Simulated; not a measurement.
# States layer by layer in I/Pd(111)

The density of states of I/Pd(111), projected onto the atoms of each layer (PBE, 6 × 6 k-points in the plane). Symbols along the top name the layers, the dashed line is the Fermi level. The brightest or darkest 1 % of values share one colour.

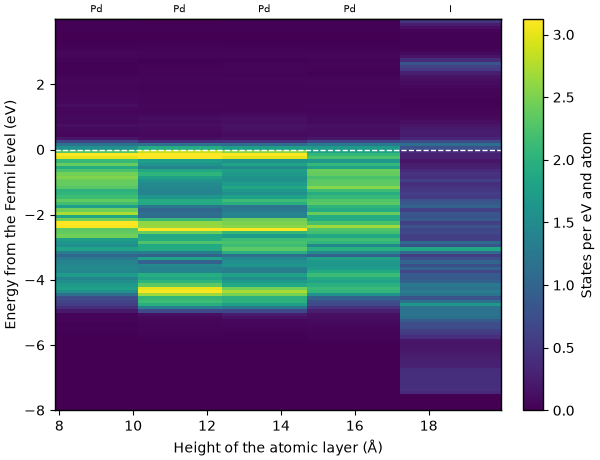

Within 1 eV of the Fermi level the Pd layer at 9.0 Å has the most states, 1.43 per eV and atom, and the I layer at 18.6 Å the fewest, 0.37. There is one I atom to 13.1 Å² of surface. I sits on the upper face alone, in hcp hollows; whether it would rather sit elsewhere isn't told here. The lower face is bare. Spin–orbit coupling is left out.

Unless a measurement is named, the values are calculated.

Measured cost: 13 min on 4 threads of Arm Neoverse V1, shared host (relaxation of atoms and DOS, PBE, Pd8I, 18 atoms, k-mesh 6×6×1, cutoff 420 eV).
